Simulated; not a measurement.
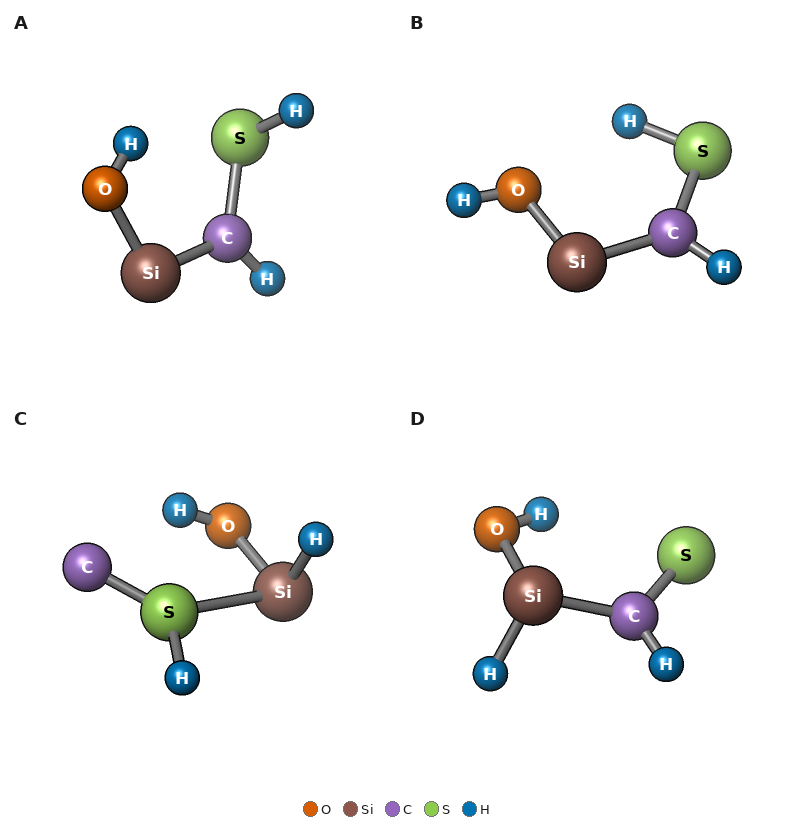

4 stationary structures of one formula. Charge −1, singlet. Geometries: PBE0-D4/def2-TZVPD. Electronic energies: RHF-CCSD(T) (frozen core)/def2-TZVPPD, without zero-point energy. No frequency run is at hand to confirm each as a minimum. Each is one conformer, not always the lowest.

Rank them by energy, lowest first.

Answer. D is lowest (C1); A lies 13.3 kJ/mol above it (C1), B lies 33.8 kJ/mol above it (Cs), C lies 391.6 kJ/mol above it (C1).

Time and hardware: 4 timed runs behind this (CCSD(T)/def2-TZVPPD; inputs of 7 atoms) took 1.7 to 2.6 min of wall time each, on 2 threads of Intel Xeon Platinum 8259CL. The hosts were shared with other jobs. The program was a development build.
